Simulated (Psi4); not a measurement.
**PBE/def2-SVPD run of C2H4O2 (SMILES O=CCO)**

What is the vertical electron affinity of C2H4O2 at PBE/def2-SVPD? The job is set up through a Python script.

The results are computed with Psi4 1.11.

3 further runs of the same task are left out: 3 that didn't finish.

## (1) The molecule

C2H4O2: 8 atoms, total charge 0, spin state singlet. As SMILES, `O=CCO`. The shape is that of a PBE0-D4/def2-TZVP optimisation. This is one conformer, not always the lowest.

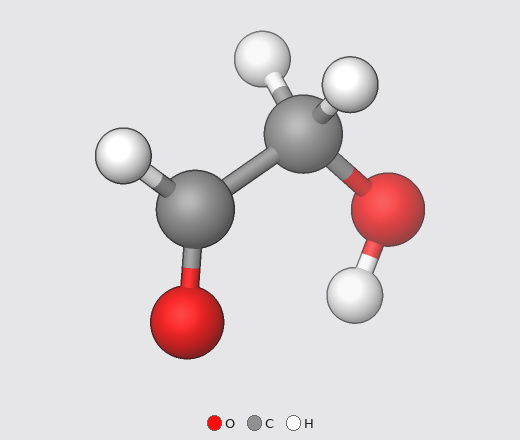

The structure, seen from a chosen angle (oxygen red, carbon grey, hydrogen white).

## (2) A single-point energy at PBE/def2-SVPD

File run.py:

```python
import psi4

psi4.set_memory(1600000000)
psi4.set_num_threads(1)
psi4.set_output_file('output.dat', False)

m = psi4.geometry("""
0 1
O
C 1 1.202768
C 2 1.496632 1 121.69753
O 3 1.386852 2 112.15438 1 -0.04131
H 2 1.10759 1 121.6293 3 179.9948
H 3 1.102002 4 111.60989 2 -120.75499
H 3 1.101879 6 106.04511 4 121.73949
H 4 0.968917 3 105.92148 7 120.86685
symmetry c1
""")

options = {'puream': True, 'e_convergence': 1e-09, 'd_convergence': 1e-08, 'scf_type': 'pk', 'dft_radial_points': 99, 'dft_spherical_points': 590}
psi4.set_options(options)

e_tot, wfn = psi4.energy("pbe/def2-SVPD", molecule=m, return_wfn=True)
psi4.oeprop(wfn, "QUADRUPOLE", "MULLIKEN_CHARGES", "LOWDIN_CHARGES", title="PBE")
print(f'pbe/def2-SVPD energy: {e_tot:.10f} Eh')
```

Command:

```
$ python run.py
```

output.dat:

```text
[...]
  Running in c1 symmetry.
[...]
  Nuclear repulsion =  120.277865452866706
[...]
  Multiplicity = 1
[...]
  Nalpha       = 16
  Nbeta        = 16
[...]
    Number of basis functions: 118
[...]
   @RKS iter   1:  -228.31412084885829   -3.13128e-02   7.18702e-03 ADIIS/DIIS
[...]
   @RKS iter  12:  -228.63740866915265   -6.25278e-12   3.67874e-09 DIIS
[...]
    Orbital Energies [Eh]
    ---------------------
    Doubly Occupied:
       1A    -18.794047     2A    -18.778937     3A    -10.003518
       4A     -9.968008     5A     -0.991463     6A     -0.943589
       7A     -0.676432     8A     -0.544240     9A     -0.485227
      10A     -0.446612    11A     -0.444253    12A     -0.394271
      13A     -0.363089    14A     -0.323506    15A     -0.249143
      16A     -0.245204
[...]
  @RKS Final Energy:  -228.63740866915265
   => Energetics <=
    Nuclear Repulsion Energy =            120.2778654528667062
    One-Electron Energy =                -549.6813705623130772
    Two-Electron Energy =                 229.9497744019243441
    DFT Exchange-Correlation Energy =     -29.1836779616306075
    Empirical Dispersion Energy =           0.0000000000000000
    VV10 Nonlocal Energy =                  0.0000000000000000
    Total Energy =                       -228.6374086691526486
[...]
 Multipole Moments:
 ------------------------------------------------------------------------------------
     Multipole            Electronic (a.u.)      Nuclear  (a.u.)        Total (a.u.)
 ------------------------------------------------------------------------------------
 L = 1.  Multiply by 2.5417464519 to convert [e a0] to [Debye]
 Dipole X            :         -0.0011513            0.0020529            0.0009016
 Dipole Y            :          0.3142860            0.1739348            0.4882208
 Dipole Z            :         -2.0557023            2.8587182            0.8030159
 Magnitude           :                                                    0.9397845
 L = 2.  Multiply by 1.3450342976 to convert [e a0^2] to [Debye ang]
 Quadrupole XX       :        -23.1003404            5.5347798          -17.5655606
 Quadrupole XY       :         -0.0386977            0.0359142           -0.0027835
[...]
  Mulliken Charges: (a.u.)
   Center  Symbol    Alpha    Beta     Spin     Total
       1     O     4.16291  4.16291  0.00000 -0.32582
       2     C     2.86202  2.86202  0.00000  0.27595
       3     C     2.75122  2.75122  0.00000  0.49757
       4     O     4.18126  4.18126  0.00000 -0.36251
       5     H     0.61523  0.61523  0.00000 -0.23046
       6     H     0.51794  0.51794  0.00000 -0.03589
       7     H     0.51822  0.51822  0.00000 -0.03644
       8     H     0.39120  0.39120  0.00000  0.21760
   Total alpha = 16.00000, Total beta = 16.00000, Total charge = -0.00000
[...]
```

On the terminal:

```text
pbe/def2-SVPD energy: -228.6374086692 Eh
```

Run time: 37 s. Hardware: 1 thread of Intel Xeon Platinum 8375C at 2.90GHz (Ice Lake), shared host; peak memory 0.71 GiB.

## (3) The doublet anion: energy and forces at UPBE/def2-SVPD

File c2h4o2.xyz:

```xyz
8
C2H4O2
O     -0.677400    -0.184900    -1.577900
C      0.186000     0.292000    -0.889600
C      0.244700     0.041200     0.584700
O     -0.787900    -0.777200     1.017500
H      0.977600     0.938900    -1.315800
H      1.230800    -0.397100     0.808100
H      0.225200     1.020400     1.089600
H     -1.306900    -0.990500     0.227600
```

File calc.py:

```python
import psi4

psi4.set_memory(1600000000)
psi4.set_num_threads(1)
psi4.core.set_output_file('output.dat', False)

with open('c2h4o2.xyz') as f:
    atoms = ''.join(f.readlines()[2:])
m = psi4.geometry('-1 2\n' + atoms + 'symmetry c1')

psi4.set_options({
    'basis': 'def2-SVPD',
    'reference': 'uks',
    'puream': True,
    'e_convergence': 1e-09,
    'd_convergence': 1e-08,
    'scf_type': 'pk',
    'dft_radial_points': 99,
    'dft_spherical_points': 590,
    'maxiter': 100,
})

result, w = psi4.gradient('pbe', return_wfn=True)
psi4.oeprop(w, 'WIBERG_LOWDIN_INDICES', 'MULLIKEN_CHARGES', 'LOWDIN_CHARGES')
print('gradient / Eh bohr^-1')
print(result.np.round(6))
print(f'energy = {w.energy():.10f} Eh')
```

Command:

```
$ python calc.py
```

output.dat (excerpt; [...] marks lines left out):

```text
[...]
  Running in c1 symmetry.
[...]
  Nuclear repulsion =  120.277890897721292
[...]
  Multiplicity = 2
[...]
  Nalpha       = 17
  Nbeta        = 16
[...]
    Number of basis functions: 118
[...]
   @UKS iter   1:  -228.02644151858763    2.56368e-01   8.97517e-03 ADIIS/DIIS
[...]
   @UKS iter  24:  -228.59706201095958   -1.07718e-11   5.35378e-09 DIIS
[...]
   @S^2 Observed:                7.524334466E-01
[...]
  @UKS Final Energy:  -228.59706201095958
   => Energetics <=
    Nuclear Repulsion Energy =            120.2778908977212922
    One-Electron Energy =                -557.3331657020723924
    Two-Electron Energy =                 237.9218926227511020
    DFT Exchange-Correlation Energy =     -29.4636798293595774
    Empirical Dispersion Energy =           0.0000000000000000
    VV10 Nonlocal Energy =                  0.0000000000000000
    Total Energy =                       -228.5970620109595757
[...]
 Multipole Moments:
 ------------------------------------------------------------------------------------
     Multipole            Electronic (a.u.)      Nuclear  (a.u.)        Total (a.u.)
 ------------------------------------------------------------------------------------
 L = 1.  Multiply by 2.5417464519 to convert [e a0] to [Debye]
 Dipole X            :         -2.2158714            2.1223770           -0.0934944
 Dipole Y            :         -1.1757285            1.2086833            0.0329548
 Dipole Z            :         -1.0166839            1.4957026            0.4790187
 Magnitude           :                                                    0.4891688
[...]
  -Total Gradient:
     Atom            X                  Y                   Z
    ------   -----------------  -----------------  -----------------
       1        0.103729281657     0.065901385974     0.081830075992
       2       -0.077294370168    -0.058876332140    -0.062612956657
       3       -0.004013480713    -0.019873808359     0.011280605295
       4        0.008404768343     0.010270535703    -0.024536919766
       5       -0.013232060365    -0.006878323002     0.001359961101
       6       -0.020899921345     0.014719186608    -0.014322371314
       7       -0.000789316775    -0.004669657124    -0.011541527225
       8        0.004096918990    -0.000592209645     0.018545617168
[...]
  Mulliken Charges: (a.u.)
   Center  Symbol    Alpha    Beta     Spin     Total
       1     O     4.30640  4.14428  0.16212 -0.45068
[...]
```

On the terminal:

```text
gradient / Eh bohr^-1
[[ 0.103729  0.065901  0.08183 ]
 [-0.077294 -0.058876 -0.062613]
 [-0.004013 -0.019874  0.011281]
 [ 0.008405  0.010271 -0.024537]
 [-0.013232 -0.006878  0.00136 ]
 [-0.0209    0.014719 -0.014322]
 [-0.000789 -0.00467  -0.011542]
 [ 0.004097 -0.000592  0.018546]]
energy = -228.5970620110 Eh
```

Run time: 1.7 min. Hardware: 1 thread of Intel Xeon Platinum 8375C at 2.90GHz (Ice Lake), shared host; peak memory 0.72 GiB.

## (4) Outcome

At PBE/def2-SVPD:

```
                                         quantity          value
                     singlet C2H4O2: total energy  -228.63741 Eh
                    singlet C2H4O2: dipole moment         2.39 D
                      singlet C2H4O2: HOMO energy       -6.67 eV
                      singlet C2H4O2: LUMO energy       -2.43 eV
                    singlet C2H4O2: HOMO–LUMO gap        4.24 eV
                      doublet anion: total energy  -228.59706 Eh
doublet anion: HOMO energy (highest over α and β)        4.23 eV
 doublet anion: LUMO energy (lowest over α and β)        4.37 eV
                              doublet anion: ⟨S²⟩          0.752
          doublet anion: largest force on an atom     7.592 eV/Å
vertical electron affinity (to the doublet anion)      -1.098 eV
```

In words: The anion lies 1.10 eV (25 kcal/mol) above the neutral: the electron isn't bound at this level, and such a value depends on the basis. Mulliken charges (doublet anion) run from -0.45 on O1 to +0.24 on C3; in a basis this large or diffuse they mean little. The HOMO (doublet anion) lies at positive energy, 4.23 eV, as semi-local functionals often give for anions; only total energies tell whether the electron is bound.
